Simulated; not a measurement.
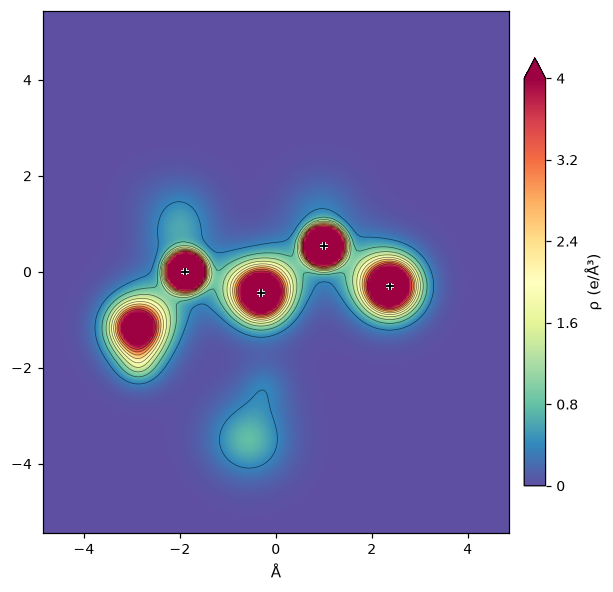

The total electron density on a plane through atoms (crosses mark nuclei in the plane).

All numbers below come from RKS PBE0-D4/def2-TZVPPD.

Candidates:
A. C4H4AgO (charge +1)
B. HCl···H6O7Si2 (SMILES Cl.O[Si](O)(O)O[Si](O)(O)O)
C. C5H15GaO

Which system is this?

Answer. Candidate B: HCl···H6O7Si2 on the plane of atoms O7, Si8 and O10, which holds Si and O. Si–O (1.64 Å): the density is about 1.2 e/Å³ at the midpoint.

Cost: 3 timed runs behind this (PBE0-D4/def2-TZVPPD) needed 2.6 to 3.9 s of wall time each, on one NVIDIA H100 GPU, with 2 to 11 threads of AMD EPYC 7R13 (where recorded). Some shared hosts and GPUs; development build.
